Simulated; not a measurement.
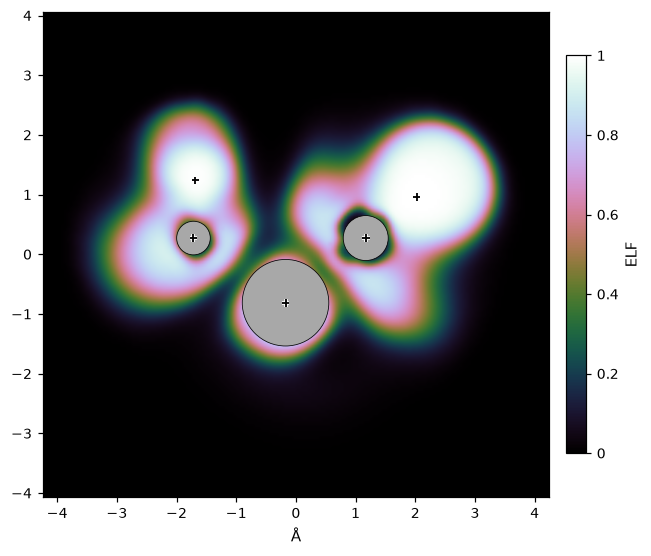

The ELF on a plane through atoms (crosses mark nuclei in the plane; grey discs cover the cores).

These are results of RKS PBE0-D4/def2-TZVP, not measurements.

Candidates:
A. CH$_{4}$MoO$_{3}$
B. GeH$_{4}$O$_{4}$

### Which system is this?

Candidate A: CH$_{4}$MoO$_{3}$ on the plane of atoms Mo1, O8 and H9, which holds Mo, C, H and O. C–Mo (1.73 Å): the ELF peaks at about 0.70 in the valence shell of C, 0.6 Å from its nucleus, and is about 0.40 at the midpoint. Mo–O (1.88 Å): the ELF peaks at about 0.85 in the valence shell of O, 0.5 Å from its nucleus, and drops to about 0.30 between the two atoms.

Of two timed runs behind this (PBE0-D4/def2-TZVP single point), the shorter took 2.2 s of wall time and the longer 2.6 s, on 4 threads of Arm Neoverse V2 or Intel Xeon at 2.7 GHz. Shared hosts; development build.
